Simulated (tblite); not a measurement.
**Run report: C₄H₆N₂O₂S, geometry relaxation**

The run: geometry relaxation of C₄H₆N₂O₂S, SMILES COc1nnsc1OC. Method and program: GFN2-xTB geometry optimisation, gas phase (tblite 0.8.0).

It belongs to a series of runs on one base structure; here: H replaced by OCH3.

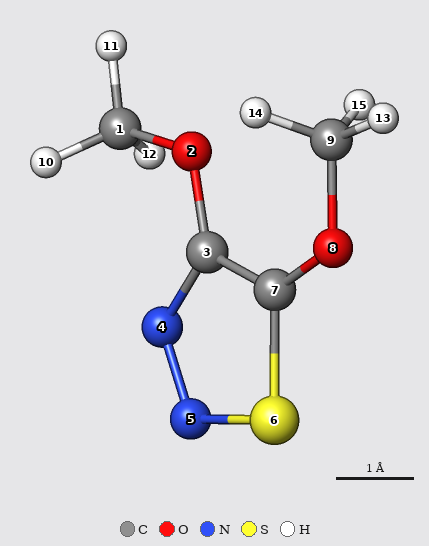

Figure 1. The starting structure (ball-and-stick view, seen at a tilt; atoms are numbered from 1 in the order of the input). Bond lengths as drawn: C–C 1.41 Å, C–H 1.09 to 1.10 Å, C–N 1.39 Å, C–O 1.34 to 1.44 Å, C–S 1.72 Å, N–N 1.31 Å and N–S 1.67 Å.

**The input**
```
{"job": {"kind": "relax", "xc": "GFN2-xTB", "basis": "xTB"}, "charge": 0, "multiplicity": 1}
C      1.988900    -1.131800     0.031200
O      0.605600    -0.740600     0.050400
C      0.455100     0.590500    -0.100800
N      1.495900     1.498100    -0.288500
N      1.070500     2.730300    -0.409200
S     -0.593700     2.857000    -0.341400
C     -0.826700     1.166200    -0.109300
O     -2.072000     0.703800     0.029800
C     -2.223400    -0.703600     0.216600
H      2.534300    -0.662300     0.855100
H      2.025100    -2.215100     0.168200
H      2.433400    -0.895800    -0.933600
H     -3.303200    -0.912300     0.313800
H     -1.742500    -1.027000     1.140400
H     -1.851600    -1.249500    -0.644600
```

The first line tells a small driver script what to run in tblite; the rest is the geometry in Å.

Machine: 1 CPU thread, shared host.

Run as:
```bash
OMP_NUM_THREADS=1 python <driver script> task.json out
```

**What the program printed**
```
step      E/eV     max force
  0    -783.87477    2.907
  1    -784.03162    0.880
  2    -784.05989    0.501
  3    -784.07648    0.278
  4    -784.08387    0.328
  5    -784.09255    0.215
  6    -784.09558    0.122
  7    -784.09689    0.076
  8    -784.09744    0.047
  9    -784.09774    0.039
 10    -784.09788    0.029
 11    -784.09801    0.036
 12    -784.09818    0.040
 13    -784.09838    0.047
 14    -784.09856    0.035
 15    -784.09868    0.023
 16    -784.09874    0.019
 17    -784.09879    0.016
 18    -784.09882    0.014
 19    -784.09885    0.014
 20    -784.09887    0.012
 21    -784.09890    0.012
 22    -784.09892    0.013
 23    -784.09894    0.014
 24    -784.09896    0.014
 25    -784.09898    0.010
```

**Trajectory as extended XYZ (Å, eV, eV/Å), 7 of the 26 frames kept, from step=0 to step=25**
```
15
Properties=species:S:1:pos:R:3:forces:R:3 step=0 energy=-783.87477
C     1.9889   -1.1318    0.0312   -0.3990  -0.4050   0.1680
O     0.6056   -0.7406    0.0504    1.2490  -0.0740  -0.0060
C     0.4551    0.5905   -0.1008    0.5070   1.2460  -0.3260
N     1.4959    1.4981   -0.2885   -2.8450   0.5430   0.2460
N     1.0705    2.7303   -0.4092   -0.0450  -2.2100   0.1690
S    -0.5937    2.8570   -0.3414    0.6810   0.1340  -0.0120
C    -0.8267    1.1662   -0.1093    1.0380   0.5170  -0.0820
O    -2.0720    0.7038    0.0298   -0.1440  -0.5390   0.0740
C    -2.2234   -0.7036    0.2166   -0.6080   0.1220   0.1650
H     2.5343   -0.6623    0.8551   -0.0380   0.1320  -0.2210
H     2.0251   -2.2151    0.1682   -0.2310   0.0810   0.0140
H     2.4334   -0.8958   -0.9336    0.0890   0.2270   0.0350
H    -3.3032   -0.9123    0.3138    0.3590   0.3600  -0.0910
H    -1.7425   -1.0270    1.1404    0.1740  -0.0340  -0.1070
H    -1.8516   -1.2495   -0.6446    0.2130  -0.0990  -0.0270
15
Properties=species:S:1:pos:R:3:forces:R:3 step=4 energy=-784.08387
C     1.9955   -1.1400    0.0319    0.0270   0.0170  -0.0050
O     0.6451   -0.7294    0.0504   -0.1700  -0.2760   0.0490
C     0.4425    0.5944   -0.1073   -0.0870   0.0550   0.0140
N     1.4276    1.4808   -0.2750    0.0450  -0.0030  -0.0150
N     1.0585    2.6823   -0.4086    0.0580  -0.0480   0.0020
S    -0.5830    2.8732   -0.3413   -0.0660  -0.0280   0.0130
C    -0.8200    1.1853   -0.1094   -0.0440   0.0050   0.0050
O    -2.0601    0.6946    0.0302   -0.2520   0.0200   0.0100
C    -2.2271   -0.7024    0.2185    0.0430   0.0360  -0.0050
H     2.5387   -0.6553    0.8416    0.1710   0.0520   0.0100
H     2.0050   -2.2199    0.1710   -0.1200   0.0360   0.0030
H     2.4437   -0.8842   -0.9267    0.1760   0.0470  -0.0460
H    -3.2987   -0.8856    0.3089    0.0530   0.2010  -0.0350
H    -1.7316   -1.0314    1.1321    0.0850  -0.0510  -0.0070
H    -1.8406   -1.2545   -0.6381    0.0800  -0.0620   0.0080
15
Properties=species:S:1:pos:R:3:forces:R:3 step=8 energy=-784.09744
C     1.9993   -1.1363    0.0308    0.0000   0.0230   0.0000
O     0.6397   -0.7416    0.0533    0.0180   0.0310  -0.0080
C     0.4276    0.5862   -0.1044   -0.0200  -0.0080   0.0110
N     1.4181    1.4688   -0.2737   -0.0020  -0.0470  -0.0050
N     1.0585    2.6712   -0.4082   -0.0260  -0.0240   0.0080
S    -0.5863    2.8725   -0.3399    0.0080  -0.0320   0.0050
C    -0.8316    1.1863   -0.1079   -0.0040  -0.0200   0.0050
O    -2.0744    0.6985    0.0301    0.0260  -0.0040  -0.0050
C    -2.2212   -0.6992    0.2176   -0.0030   0.0150  -0.0050
H     2.5565   -0.6503    0.8359   -0.0070  -0.0150  -0.0230
H     1.9893   -2.2160    0.1714    0.0240   0.0320  -0.0090
H     2.4632   -0.8780   -0.9250   -0.0140  -0.0100   0.0310
H    -3.2939   -0.8584    0.3043   -0.0130  -0.0140   0.0030
H    -1.7198   -1.0358    1.1276    0.0060   0.0370  -0.0140
H    -1.8293   -1.2598   -0.6339    0.0090   0.0370   0.0040
15
Properties=species:S:1:pos:R:3:forces:R:3 step=12 energy=-784.09818
C     1.9994   -1.1338    0.0309    0.0020  -0.0120   0.0010
O     0.6398   -0.7423    0.0533   -0.0060  -0.0370   0.0100
C     0.4253    0.5835   -0.1031    0.0040  -0.0130  -0.0050
N     1.4170    1.4632   -0.2742   -0.0160   0.0060   0.0040
N     1.0568    2.6660   -0.4074    0.0220   0.0080  -0.0070
S    -0.5863    2.8686   -0.3388    0.0040   0.0090   0.0020
C    -0.8328    1.1841   -0.1070    0.0020  -0.0050   0.0020
O    -2.0755    0.6992    0.0294   -0.0350   0.0200  -0.0010
C    -2.2222   -0.6971    0.2171   -0.0060   0.0030   0.0010
H     2.5580   -0.6502    0.8344    0.0030   0.0220   0.0170
H     1.9923   -2.2122    0.1704    0.0150  -0.0220   0.0030
H     2.4634   -0.8776   -0.9232    0.0020   0.0200  -0.0260
H    -3.2949   -0.8591    0.3045    0.0070  -0.0120   0.0000
H    -1.7177   -1.0298    1.1260    0.0020   0.0090   0.0100
H    -1.8269   -1.2544   -0.6341    0.0010   0.0040  -0.0130
15
Properties=species:S:1:pos:R:3:forces:R:3 step=17 energy=-784.09879
C     2.0019   -1.1338    0.0309   -0.0030   0.0030  -0.0010
O     0.6397   -0.7489    0.0555   -0.0070   0.0060   0.0000
C     0.4216    0.5773   -0.1024   -0.0060   0.0030   0.0020
N     1.4142    1.4568   -0.2737    0.0100  -0.0120  -0.0010
N     1.0582    2.6605   -0.4077   -0.0020  -0.0140   0.0040
S    -0.5845    2.8665   -0.3372    0.0020   0.0050  -0.0020
C    -0.8352    1.1819   -0.1059   -0.0030   0.0110  -0.0040
O    -2.0816    0.7035    0.0283    0.0100  -0.0050   0.0010
C    -2.2238   -0.6933    0.2164    0.0030   0.0000   0.0000
H     2.5580   -0.6458    0.8348   -0.0050   0.0000  -0.0090
H     2.0010   -2.2129    0.1700    0.0150   0.0060  -0.0010
H     2.4622   -0.8727   -0.9249   -0.0050   0.0030   0.0090
H    -3.2948   -0.8638    0.3048    0.0000   0.0030  -0.0010
H    -1.7160   -1.0207    1.1257   -0.0050  -0.0060  -0.0030
H    -1.8252   -1.2467   -0.6363   -0.0040  -0.0040   0.0060
15
Properties=species:S:1:pos:R:3:forces:R:3 step=21 energy=-784.09890
C     2.0012   -1.1331    0.0307   -0.0010   0.0050   0.0010
O     0.6382   -0.7500    0.0562    0.0000  -0.0080   0.0000
C     0.4200    0.5762   -0.1019    0.0040  -0.0060  -0.0020
N     1.4142    1.4536   -0.2736   -0.0040   0.0030   0.0040
N     1.0596    2.6577   -0.4072    0.0090   0.0050  -0.0030
S    -0.5828    2.8669   -0.3374    0.0060  -0.0030  -0.0010
C    -0.8359    1.1829   -0.1064    0.0060  -0.0080   0.0030
O    -2.0819    0.7042    0.0284    0.0000  -0.0010   0.0000
C    -2.2238   -0.6926    0.2164   -0.0040  -0.0050   0.0010
H     2.5570   -0.6440    0.8335   -0.0020   0.0090   0.0070
H     2.0058   -2.2122    0.1697   -0.0050   0.0050  -0.0020
H     2.4610   -0.8703   -0.9244   -0.0050   0.0050  -0.0080
H    -3.2946   -0.8638    0.3044   -0.0070   0.0060   0.0000
H    -1.7166   -1.0207    1.1255    0.0000  -0.0030   0.0030
H    -1.8257   -1.2466   -0.6358    0.0020  -0.0030  -0.0020
15
Properties=species:S:1:pos:R:3:forces:R:3 step=25 energy=-784.09898
C     2.0007   -1.1313    0.0306    0.0060  -0.0010  -0.0010
O     0.6369   -0.7518    0.0567    0.0070   0.0070  -0.0010
C     0.4197    0.5745   -0.1019    0.0020   0.0030   0.0030
N     1.4148    1.4513   -0.2726    0.0080  -0.0040  -0.0020
N     1.0622    2.6558   -0.4071   -0.0060  -0.0060   0.0020
S    -0.5802    2.8664   -0.3381   -0.0020  -0.0070   0.0000
C    -0.8353    1.1822   -0.1064   -0.0020  -0.0010   0.0000
O    -2.0814    0.7038    0.0285    0.0000  -0.0010   0.0000
C    -2.2246   -0.6932    0.2165    0.0010   0.0040  -0.0010
H     2.5553   -0.6406    0.8337   -0.0030   0.0030  -0.0040
H     2.0085   -2.2103    0.1690   -0.0040  -0.0020   0.0010
H     2.4584   -0.8671   -0.9253   -0.0010   0.0050   0.0020
H    -3.2960   -0.8623    0.3042    0.0040   0.0010  -0.0010
H    -1.7175   -1.0219    1.1258   -0.0070   0.0000  -0.0020
H    -1.8260   -1.2475   -0.6355   -0.0050   0.0010   0.0030
```

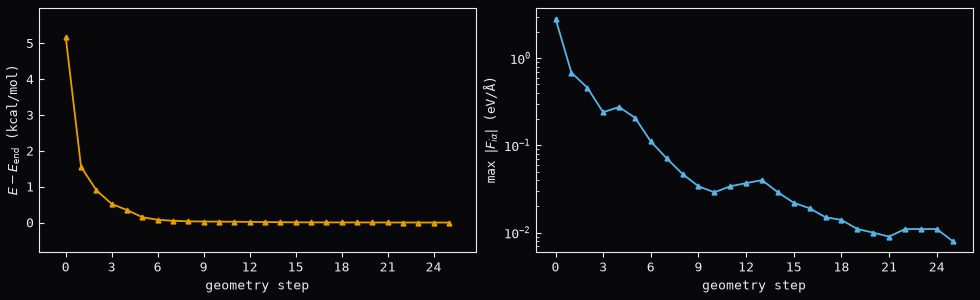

Figure 2. Progress of the relaxation, step by step (steps are counted from 0).

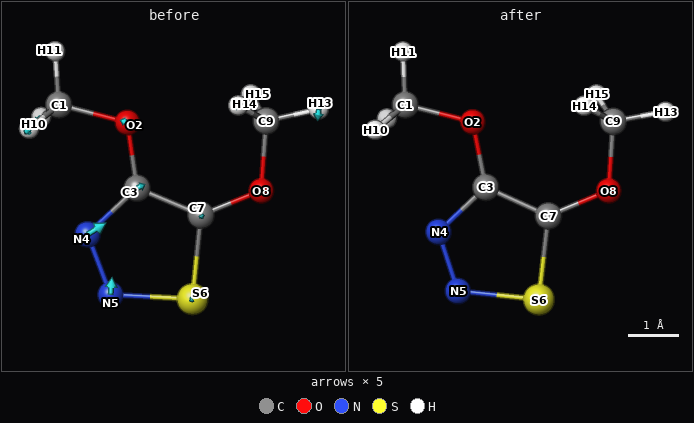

Figure 3. Before (left) and after (right) the relaxation, at one scale (ball-and-stick view, seen on its broad side). The teal arrows give the displacements, magnified 5 times. The energy falls by 5.17 kcal/mol in 25 geometry steps. The largest force component goes from 2.8 to 0.008 eV/Å. The atom that moves furthest after the best rigid fit is N4 (0.095 Å). Largest moves by element: N 0.095 Å, H 0.051 Å, C 0.039 Å, O 0.034 Å, S 0.017 Å. Among the contacts that change: C3–N4 1.394 → 1.337 Å, N4–N5 1.309 → 1.262 Å, C1–O2 1.438 → 1.416 Å, C9–H13 1.104 → 1.088 Å. Among the angles that change: O2–C3–C7 120.5° → 124.9°, C3–N4–N5 112.5° → 115.6°, H10–C1–H12 111.8° → 108.8°. (Atoms are counted from 1 in the order of the input.)

**Results in brief**

- outcome: converged
- total energy: −784.0990 eV
- peak memory: 0.18 GiB
